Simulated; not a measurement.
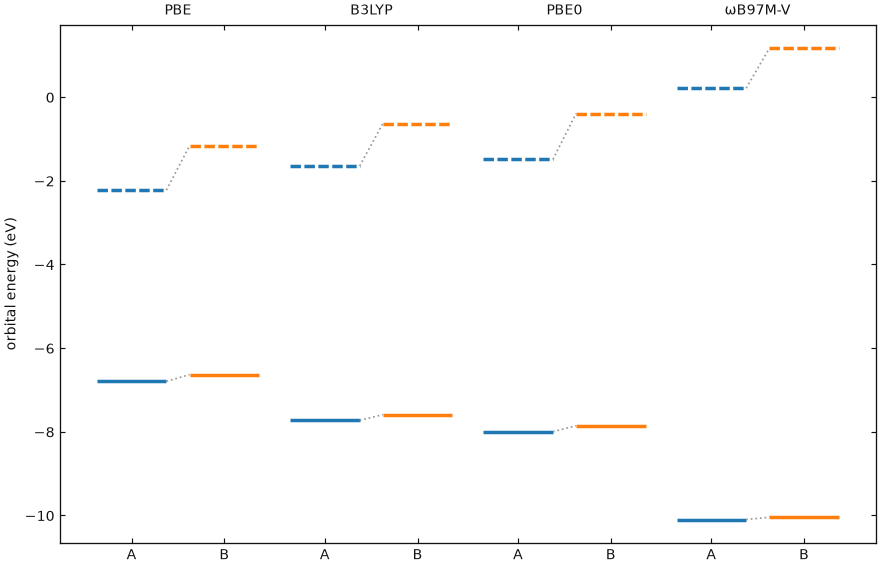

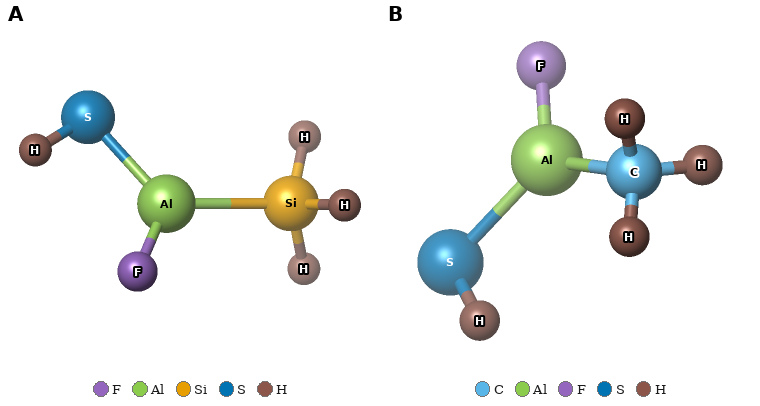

One change: A, AlSiH₄SF (SMILES [F][Al]([SiH3])[SH]), becomes B, CH₄AlFS (SMILES [CH3][Al]([F])[SH]). SiH₃ on Al is replaced by CH₃. HOMO (solid) and LUMO (dashed) computed in def2-TZVPP at PBE0-D4/def2-TZVP geometries, both minima by their frequencies, gas phase. Empty levels above zero depend strongly on the basis.

Question: What does the change do to HOMO and LUMO?

Answer: PBE: the HOMO rises by 0.16 eV, the LUMO rises by 1.06 eV, and the separation goes from 4.57 to 5.47 eV. B3LYP: the HOMO rises by 0.14 eV, the LUMO rises by 1.01 eV, and the separation goes from 6.08 to 6.96 eV. PBE0: the HOMO rises by 0.14 eV, the LUMO rises by 1.10 eV, and the separation goes from 6.51 to 7.46 eV. ωB97M-V: the HOMO rises by 0.05 eV, the LUMO rises by 0.95 eV, and the separation goes from 10.31 to 11.21 eV.

Question: Do the functionals agree on the effect?

Answer: They agree on the direction for both levels; the HOMO shift lies between 0.05 and 0.16 eV and the LUMO shift between 0.95 and 1.10 eV, while the separations themselves differ by up to 5.7 eV between functionals.
